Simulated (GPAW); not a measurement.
# STM contrast on Cr2CCl2 MXene monolayer

Aim: Tersoff-Hamann images of Cr2CCl2 MXene monolayer at several biases.

Calculated with GPAW 26.7.0; GPAW, PAW setups; layer in a repeated cell with vacuum, relaxation of atoms and in-plane cell, in the first sound run; inputs show where later runs differ.

### Step 1. Set-up

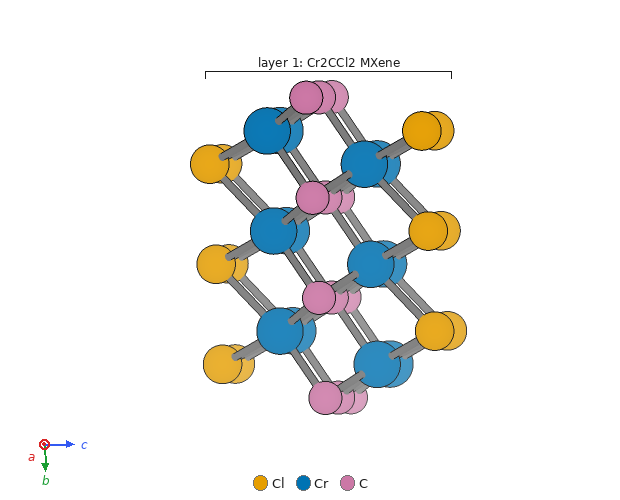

The starting structure, seen from the side, with the c axis across the page (chlorine orange, chromium blue, carbon pink). 2×3×1 cells are drawn. Some periodic images of atoms are drawn too.

The cell holds 5 atoms: 2 Cl, 2 Cr and 1 C. Cell: a = 2.836 Å, b = 2.836 Å, c = 21.385 Å, α = 90.0°, β = 90.0°, γ = 120.0°. Vacuum lies along c.

Structure file:

```cif
data_structure
_symmetry_space_group_name_H-M 'P 1'
_symmetry_Int_Tables_number 1
_cell_length_a 2.8360
_cell_length_b 2.8360
_cell_length_c 21.3854
_cell_angle_alpha 90.000
_cell_angle_beta 90.000
_cell_angle_gamma 120.000
_cell_volume 148.95
loop_
_atom_site_label
_atom_site_type_symbol
_atom_site_fract_x
_atom_site_fract_y
_atom_site_fract_z
_atom_site_occupancy
Cl1 Cl 0.33333 0.66667 0.37409 1
Cr2 Cr 0.66667 0.33333 0.44767 1
C3 C 0.00000 0.00000 0.50000 1
Cr4 Cr 0.33333 0.66667 0.55233 1
Cl5 Cl 0.66667 0.33333 0.62591 1
```

### Step 2. Relaxation

The atoms are relaxed first, since the surface dipole, and with it the work function, follows the positions of the outer layers.

Contents of run.py:

```python
import json
import numpy as np
from ase import Atoms
from ase.filters import FrechetCellFilter
from ase.optimize import BFGS
from gpaw import GPAW, PW

slab = Atoms(
    ['Cl', 'Cr', 'C', 'Cr', 'Cl'],
    positions=[
        [-0.00000, 1.63735, 8.00000],
        [1.41799, 0.81868, 9.57370],
        [0.00000, 0.00000, 10.69270],
        [-0.00000, 1.63735, 11.81170],
        [1.41799, 0.81868, 13.38539]],
    cell=[[2.83598, 0.0, 0.0], [-1.41799, 2.45603, 0.0], [0.0, 0.0, 21.3854]],
    pbc=[True, True, True],
    magmoms=[0.0, 2.0, 0.0, 2.0, 0.0])

slab.calc = GPAW(mode=PW(600), xc='PBE', kpts={'size': (12, 12, 1), 'gamma': True},
                 occupations={'name': 'fermi-dirac', 'width': 0.05}, nbands='160%',
                 convergence={'density': 1e-05}, maxiter=200,
                 symmetry={'tolerance': 1e-3}, txt='slab.txt')
result = {}
# The in-plane cell is free; stress needs a cell that repeats along all three vectors
path = []
opt = BFGS(FrechetCellFilter(slab, mask=[1, 1, 0, 0, 0, 1]), maxstep=0.2)
opt.attach(lambda: path.append((slab.get_potential_energy(), slab.positions.tolist(), slab.get_forces().tolist())))
result['relaxed'] = bool(opt.run(fmax=0.02, steps=45))
result['path'] = path
result['cell'] = slab.cell.tolist()
print('in-plane lattice', slab.cell.cellpar().round(4)[[0, 1, 5]])
energy = slab.get_potential_energy()
fermi = slab.calc.get_fermi_level()
v = slab.calc.get_electrostatic_potential().mean((0, 1)) - fermi
n = slab.calc.get_pseudo_density().mean((0, 1))
L = slab.cell[2, 2]
z = np.arange(len(v)) * L / len(v)
low, high = slab.positions[:, 2].min(), slab.positions[:, 2].max()
below, above = np.interp([low - 5.8, high + 5.8], z, v)
slopes = [np.interp(x, z, np.gradient(v, z)) for x in (low - 5.8, high + 5.8)]
eps = np.array([[slab.calc.get_eigenvalues(k, s) for k in range(len(slab.calc.get_ibz_k_points()))]
                for s in range(slab.calc.get_number_of_spins())]) - fermi
top, bottom = eps[eps < 0].max(), eps[eps > 0].min()
dipole = slab.get_dipole_moment()[2]
print(f'energy {energy:.4f} eV, Fermi level {fermi:.4f} eV, dipole {dipole:.5f} e A')
print(f'potential 5.8 A off the faces, from the Fermi level: lower {below:.4f} eV, upper {above:.4f} eV')
print(f'slope of the potential there: lower {slopes[0]:.5f}, upper {slopes[1]:.5f} eV/A')
print(f'nearest levels on the mesh: {top:.4f} and {bottom:.4f} eV')
print('magnetic moment', round(slab.get_magnetic_moment(), 3))
result.update(energy=energy, fermi=fermi, dipole=dipole, below=below, above=above, slopes=slopes, edges=[top, bottom],
              z=z.tolist(), v=v.tolist(), n=n.tolist(), positions=slab.positions.tolist(),
              forces=slab.get_forces(apply_constraint=False).tolist(), moments=slab.get_magnetic_moments().tolist())
json.dump(result, open('result.json', 'w'))
```

Command:

```console
$ OMP_NUM_THREADS=1 OPENBLAS_NUM_THREADS=1 python run.py
```

The log of the run:

```text
Step          Energy          fmax
BFGS:    0      -31.706008        3.037576
BFGS:    1      -32.156775        2.714488
BFGS:    2      -33.006361        1.733991
BFGS:    3      -33.251653        1.166885
BFGS:    4      -33.357170        1.249640
BFGS:    5      -33.521224        1.102817
BFGS:    6      -33.637256        0.727903
BFGS:    7      -33.680259        0.455278
BFGS:    8      -33.688908        0.471799
BFGS:    9      -33.717796        0.336867
BFGS:   10      -33.735736        0.415834
BFGS:   11      -33.487808        2.325618
BFGS:   12      -33.757713        0.272214
BFGS:   13      -33.761935        0.040465
BFGS:   14      -33.761963        0.035305
BFGS:   15      -33.761957        0.030792
BFGS:   16      -33.761934        0.029960
BFGS:   17      -33.761878        0.026494
BFGS:   18      -33.761883        0.026766
BFGS:   19      -33.761902        0.029435
BFGS:   20      -33.761800        0.020259
BFGS:   21      -33.761805        0.007256
in-plane lattice [  3.178   3.178 120.   ]
energy -33.7467 eV, Fermi level -0.4179 eV, dipole 0.00019 e A
potential 5.8 A off the faces, from the Fermi level: lower 5.2039 eV, upper 5.2042 eV
slope of the potential there: lower -0.00012, upper -0.00003 eV/A
nearest levels on the mesh: -0.0251 and 0.0107 eV
magnetic moment 3.262
```

Run time: 58 min. Hardware: 1 thread of Arm Neoverse V2, shared host; peak memory 0.68 GiB.

Numbers from this step:

* dipole along the normal: 1.93e-4 e·Å
* levels nearest the Fermi level on the mesh: -0.02512, 0.01072 eV from the Fermi level
* site moments: 0.002960, 1.621, -0.09347, 1.621, 0.002960 μB
* sum of the site moments: 3.154 μB

The electrostatic potential energy of an electron (without an applied field's), less the Fermi level, planar mean oscillates, so the rows of the table below give means over windows of 1.37 Å about each position, cut where the curve ends. Its maxima inside the range that stand out by 2 % of the span (Å: eV): 8.9: -2.97, 10.3: -10.3, 11.1: -10.3, 12.5: -2.97. Its minima: 8.1: -18.9, 9.8: -14.7, 10.7: -13.3, 11.6: -14.7, 13.3: -18.9.

Table of electrostatic potential energy of an electron (without an applied field's), less the Fermi level, planar mean by z; means over each step:

| z (Å) | electrostatic potential energy of an electron (without an applied field's), less the Fermi level, planar mean (eV) |
| --- | --- |
| 0.69 | 5.20 |
| 2.06 | 5.20 |
| 3.43 | 5.20 |
| 4.79 | 5.20 |
| 6.17 | 5.05 |
| 7.54 | -4.89 |
| 8.91 | -7.68 |
| 10.28 | -12.4 |
| 11.65 | -10.8 |
| 13.02 | -10.2 |
| 14.39 | 2.67 |
| 15.76 | 5.18 |
| 17.12 | 5.20 |
| 18.50 | 5.20 |
| 19.86 | 5.20 |
| 21.23 | 5.20 |

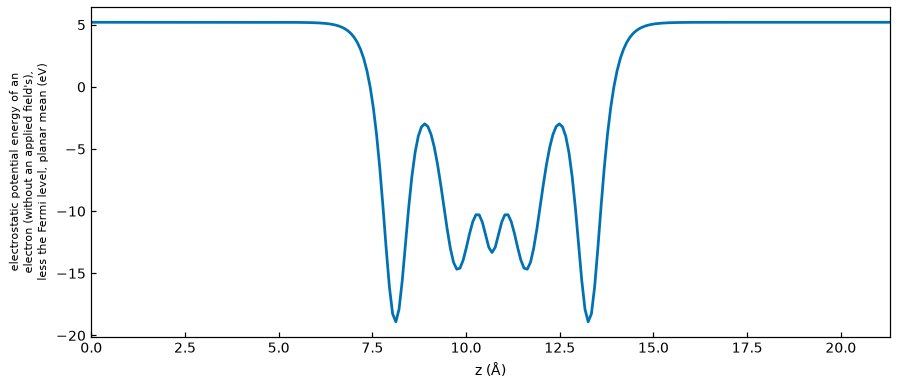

Electrostatic potential energy of an electron (without an applied field's), less the Fermi level, planar mean, plotted against z.

The pseudo valence density, planar mean oscillates, so the rows of the table below give means over windows of 1 Å about each position, cut where the curve ends. Its maxima inside the range that stand out by 2 % of the span (Å: e/Å³): 7.9: 0.529, 8.4: 0.570, 9.8: 0.610, 10.8: 0.621, 11.6: 0.610, 13.0: 0.570, 13.5: 0.529. Its minima: 8.0: 0.505, 9.1: 0.313, 10.1: 0.578, 11.3: 0.578, 12.3: 0.313, 13.3: 0.505.

Table of pseudo valence density, planar mean by z; means over each step:

```
z (Å)  pseudo valence density, planar mean (e/Å³)
    4                                      5.8e-6
    5                                      1.4e-4
    6                                     0.00389
    7                                       0.114
    8                                       0.502
    9                                       0.394
   10                                       0.581
   11                                       0.604
   12                                       0.435
   13                                       0.502
   14                                       0.278
   15                                      0.0152
   16                                      5.1e-4
   17                                      2.0e-5
```

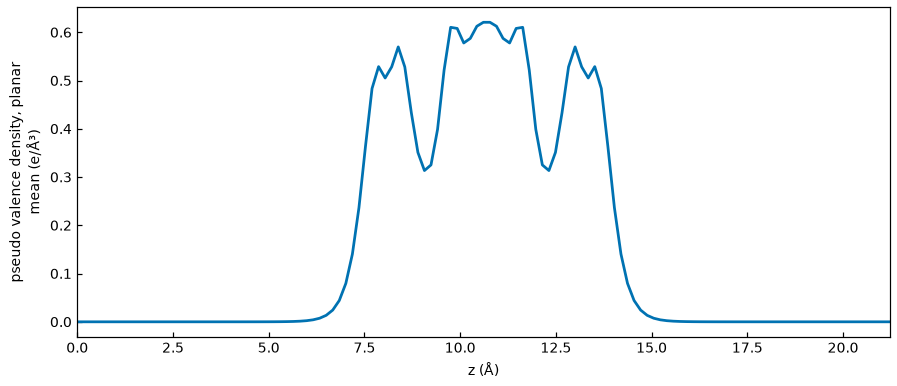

Pseudo valence density, planar mean against z.

Site moment by atom:

```csv
atom,site moment (μB)
Cl1,0.00
Cr2,1.62
C3,-0.09
Cr4,1.62
Cl5,0.00
```

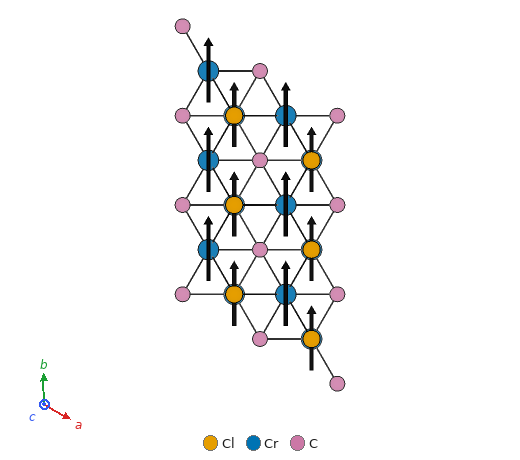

Site moment as arrows, the longest 1.62 μB. Up and down stand for the sign. Arrows give size and sign along the axis of quantisation, drawn up and down the page. 2×3×1 cells are drawn. Some periodic images of atoms are drawn too.

The relaxation lowered the energy of the cell by 2.07 eV (energies extrapolated to zero smearing; the optimiser's log prints free energies). The largest force left on a free atom is 0.0073 eV/Å.

### Step 3. The slab's potential

The work function is the vacuum plateau of the electrostatic potential less the Fermi level; a dipole layer lets the two faces have plateaus of their own.

This step: GPAW, PAW setups; slab in vacuum (GPAW 26.7.0).

The cell differs from the one that the last finished run ended in (c 21.385 → 21.166 Å).

Contents of run.py:

```python
import json
import numpy as np
from ase import Atoms
from ase.dft.stm import STM
from gpaw import GPAW, PW

slab = Atoms(
    ['Cl', 'Cr', 'C', 'Cr', 'Cl'],
    positions=[
        [-0.00000, 1.83484, 8.00000],
        [1.58902, 0.91743, 9.65187],
        [-0.00000, -0.00000, 10.58319],
        [-0.00000, 1.83484, 11.51451],
        [1.58902, 0.91743, 13.16637]],
    cell=[[3.17805, -0.0, 0.0], [-1.58902, 2.75227, 0.0], [0.0, 0.0, 21.1664]],
    pbc=[True, True, False],
    magmoms=[0.0, 2.0, 0.0, 2.0, 0.0])

slab.calc = GPAW(mode=PW(500), xc='PBE', kpts={'size': (12, 12, 1), 'gamma': True},
                 occupations={'name': 'fermi-dirac', 'width': 0.05}, nbands='160%',
                 convergence={'density': 1e-05}, maxiter=200,
                 poissonsolver={'dipolelayer': 'xy'},
                 symmetry={'tolerance': 1e-3}, txt='slab.txt')
result = {}
energy = slab.get_potential_energy()
fermi = slab.calc.get_fermi_level()
v = slab.calc.get_electrostatic_potential().mean((0, 1)) - fermi
n = slab.calc.get_pseudo_density().mean((0, 1))
L = slab.cell[2, 2]
z = np.arange(len(v)) * L / len(v)
low, high = slab.positions[:, 2].min(), slab.positions[:, 2].max()
below, above = np.interp([low - 5.8, high + 5.8], z, v)
slopes = [np.interp(x, z, np.gradient(v, z)) for x in (low - 5.8, high + 5.8)]
eps = np.array([[slab.calc.get_eigenvalues(k, s) for k in range(len(slab.calc.get_ibz_k_points()))]
                for s in range(slab.calc.get_number_of_spins())]) - fermi
top, bottom = eps[eps < 0].max(), eps[eps > 0].min()
dipole = slab.get_dipole_moment()[2]
print(f'energy {energy:.4f} eV, Fermi level {fermi:.4f} eV, dipole {dipole:.5f} e A')
print(f'potential 5.8 A off the faces, from the Fermi level: lower {below:.4f} eV, upper {above:.4f} eV')
print(f'slope of the potential there: lower {slopes[0]:.5f}, upper {slopes[1]:.5f} eV/A')
print(f'nearest levels on the mesh: {top:.4f} and {bottom:.4f} eV')
print('magnetic moment', round(slab.get_magnetic_moment(), 3))
result.update(energy=energy, fermi=fermi, dipole=dipole, below=below, above=above, slopes=slopes, edges=[top, bottom],
              z=z.tolist(), v=v.tolist(), n=n.tolist(), positions=slab.positions.tolist(),
              forces=slab.get_forces(apply_constraint=False).tolist(), moments=slab.get_magnetic_moments().tolist())

# Images need the states of the whole zone, up to time reversal
slab.calc = slab.calc.fixed_density(symmetry={'point_group': False}, txt='states.txt', nbands='220%',
                                    convergence={'bands': 'CBM+0.8'})
stm = STM(slab)
result['stm'] = []
for bias in [-0.5, 0.5]:
    height = high + 3.0
    current = stm.get_averaged_current(bias, height)
    x, y, h = stm.scan(bias, current)
    i, f = divmod(height / L * stm.ldos.shape[2], 1)
    I = abs((1 - f) * stm.ldos[:, :, int(i)] + f * stm.ldos[:, :, int(i) + 1])
    print(f'bias {bias} V: mean current at 3.0 A {current:.4e}, corrugation {np.ptp(h):.4f} A')
    result['stm'].append(dict(bias=bias, current=current, h=(h - high).tolist(), I=I.tolist()))
json.dump(result, open('result.json', 'w'))
```

The log of the run:

```text
energy -33.7125 eV, Fermi level -0.3679 eV, dipole -0.00004 e A
potential 5.8 A off the faces, from the Fermi level: lower 5.2001 eV, upper 5.2076 eV
slope of the potential there: lower -0.00009, upper 0.00009 eV/A
nearest levels on the mesh: -0.0248 and 0.0102 eV
magnetic moment 3.261
bias -0.5 V: mean current at 3.0 A 1.4588e-05, corrugation 0.0958 A
bias 0.5 V: mean current at 3.0 A 5.1802e-06, corrugation 0.1507 A
```

The job ended after 13 min (1 thread; peak memory 0.89 GiB).

This step gave:

| Property | Result |
| --- | --- |
| dipole along the normal | -4.40e-5 e·Å |
| levels nearest the Fermi level on the mesh | -0.02484, 0.01016 eV from the Fermi level |
| upper work function | 5.208 eV |
| lower work function | 5.200 eV |
| site moments | 0.002908, 1.620, -0.09344, 1.620, 0.002908 μB |
| corrugation -0.5 | 0.09583 Å |
| corrugation 0.5 | 0.1507 Å |
| sum of the site moments | 3.153 μB |

The electrostatic potential energy of an electron (without an applied field's), less the Fermi level, planar mean oscillates, so the rows of the table below give means over windows of 1.42 Å about each position, cut where the curve ends. Its maxima inside the range that stand out by 2 % of the span (Å: eV): 8.8: -2.97, 10.2: -10.2, 11.0: -10.2, 12.4: -2.97. Its minima: 8.0: -18.8, 9.6: -14.7, 10.6: -13.3, 11.5: -14.7, 13.1: -18.8.

Electrostatic potential energy of an electron (without an applied field's), less the Fermi level, planar mean against z; means over each step:

```csv
z (Å),"electrostatic potential energy of an electron (without an applied field's), less the Fermi level, planar mean (eV)"
0.71,5.20
2.13,5.20
3.55,5.20
4.97,5.20
6.39,4.71
7.81,-8.96
9.23,-8.64
10.65,-11.6
12.07,-8.07
13.49,-7.97
14.91,4.89
16.33,5.20
17.75,5.21
19.17,5.21
20.59,5.21
```

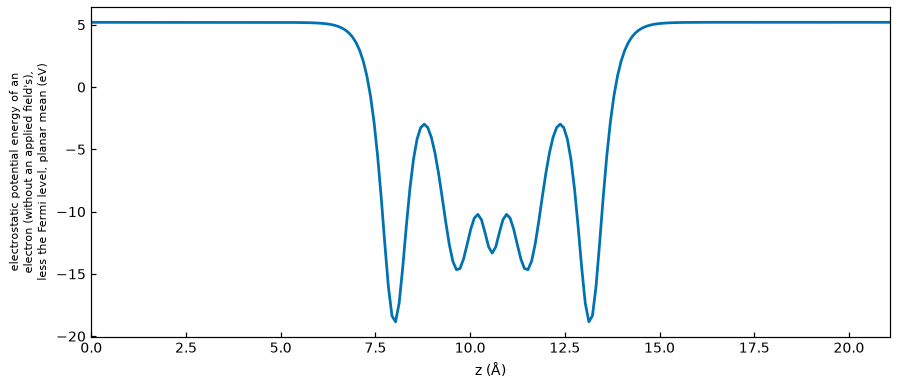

Electrostatic potential energy of an electron (without an applied field's), less the Fermi level, planar mean against z.

The pseudo valence density, planar mean oscillates, so the rows of the table below give means over windows of 2 Å about each position, cut where the curve ends. Its maxima inside the range that stand out by 2 % of the span (Å: e/Å³): 7.7: 0.529, 8.3: 0.568, 9.6: 0.609, 10.6: 0.621, 11.5: 0.609, 12.9: 0.568, 13.4: 0.529. Its minima: 7.9: 0.505, 9.1: 0.315, 10.0: 0.576, 11.2: 0.576, 12.1: 0.315, 13.2: 0.505.

The pseudo valence density, planar mean by z; means over each step:

```
z (Å)  pseudo valence density, planar mean (e/Å³)
    4                                      2.1e-5
    6                                      0.0167
    8                                       0.418
   10                                       0.550
   12                                       0.482
   14                                       0.248
   16                                      9.9e-4
   18                                      1.5e-6
```

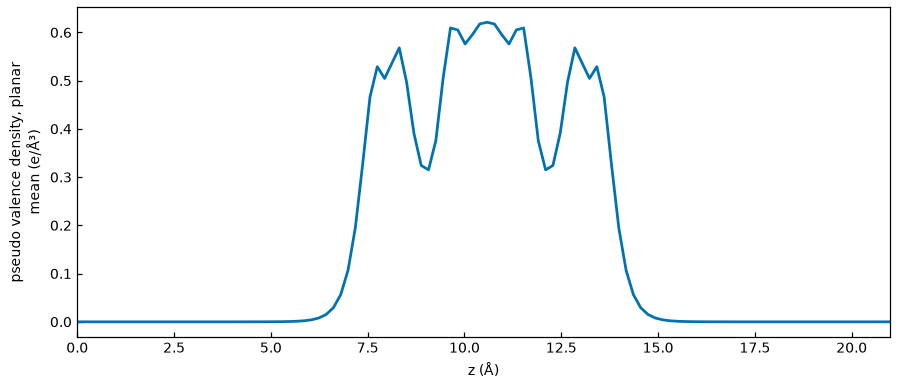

Pseudo valence density, planar mean against z.

(Continued in part 2 of 2.)

[Logs are printed without paths, hosts, clocks, repeated set-up lines and the standing remarks that a program may print on its own settings, such as how far it seeks lower states.]

[Hosts, paths, dates, database ids (printed as entryN), source tags and the programs' standing remarks are cut or masked in the printed files.]
